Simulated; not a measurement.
# Run report: LuP, geometry relaxation

- system: LuP (Fm-3m, 2 atoms in the cell)
- method: DFT, PBE, all-electron LAPW, Ueff = 30 eV on P f

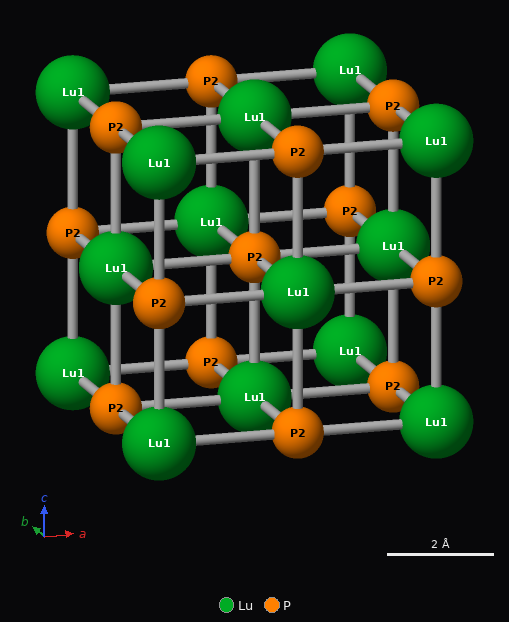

**Figure 1.** The input geometry (ball-and-stick view of the cell 4 times as large as that of the calculation, set on its symmetry axes, seen slightly off an axis; atoms are numbered from 1 in the order of the input). Near neighbours in the crystal (not all of them lie inside the picture): Lu has 6 P at 2.76 Å; P has 6 Lu at 2.76 Å.

Input file:
```yaml
crystal:
  lattice:
    - [0.0, 2.7626695854, 2.7626695854]
    - [2.7626695854, 0.0, 2.7626695854]
    - [2.7626695854, 2.7626695854, 0.0]
  atoms:
    - { symbol: Lu, position: [0.0, 0.0, 0.0] }
    - { symbol: P, position: [0.5, 0.5, 0.5] }
kpoints:
  mp_grid: { grid: [13, 13, 13] }
scf:
  occupations: { method: fermi_dirac, width: 0.05 }
  max_iter: 50
hamiltonian:
  xc: pbe
  pseudopotentials:
    kind: all_electron
    lapw: { basis_error: 0.0005 }
    relativity: none
  hubbard: { sites: [{ species: P, l: f, u_eff: 30.0 }] }
output:
  forces: true
  stress: true
  eigenvalues: true
relax:
  f_tol: 0.005
  max_steps: 20
  cell: {}
```

Run as:
```bash
dft run input.yaml --threads 1 --pin off --max-ram 2048MiB --backend cpu --events-out ev --progress --plain --runs-dir out
```

The program's output:
```
Error: invalid value for `hamiltonian.pseudopotentials.projection_atoms`: `1s2 2s2 2p6 3s2 3p3 4f0` of P: PBE doesn't bind the shell 4f of the free atom, whose level lies at +1.11 eV. Type another configuration
```

Outcome:

| quantity | value |
| --- | --- |
| outcome | refused by the program |
| space group (tolerance 0.01 Å) | Fm-3m (225) |
| hardware | 1 thread of Arm Neoverse V1, 24 GiB of memory available, shared host |

What went wrong:

The input was spoiled on purpose: a U on a shell that isn't there (`hamiltonian.hubbard`). The program refused the input: “invalid value for `hamiltonian.pseudopotentials.projection_atoms`: `1s2 2s2 2p6 3s2 3p3 4f0` of P: PBE doesn't bind the shell 4f of the free atom, whose level lies at +1.11 eV. Type another configuration”

Cost: the run behind this (2 atoms in its input) lasted 0.25 s of wall time on one thread of Arm Neoverse V1. The machine was shared, so the time is rough. The program was a development build.
